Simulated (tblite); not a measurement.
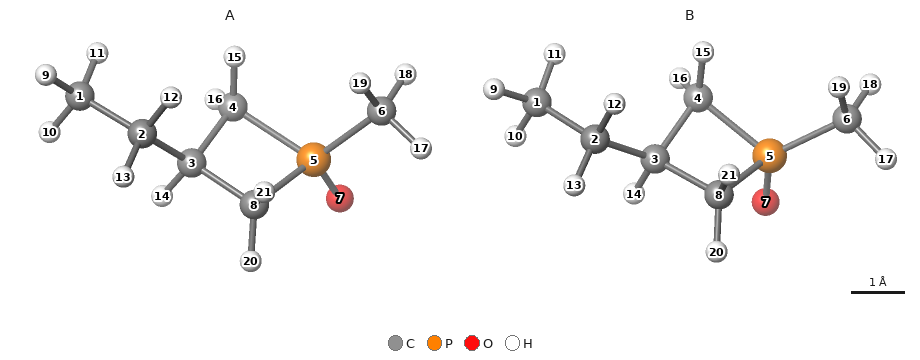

Two geometries of C6H13OP, drawn at one scale. One is the start of a relaxation, the other its converged end. The picture is a ball-and-stick view, seen at a tilt.

Theory: tblite, GFN2-xTB geometry optimisation, gas phase. 

Q: Which of the two is the end point?

A: Structure A is the relaxed one. The energy falls by 0.560 eV in 84 geometry steps. The atom that moves furthest after the best rigid fit is O7 (0.66 Å). Largest moves by element: O 0.66 Å, H 0.51 Å, C 0.33 Å, P 0.15 Å. Some distances before and after: P5–C6 1.737 → 1.834 Å, C4–P5 1.760 → 1.852 Å, P5–C8 1.769 → 1.852 Å, P5–O7 1.493 → 1.466 Å. Bond angles that change, for instance: O7–P5–C8 107.8° → 118.8°, C4–P5–O7 108.6° → 118.6°, C6–P5–O7 123.4° → 114.1°.
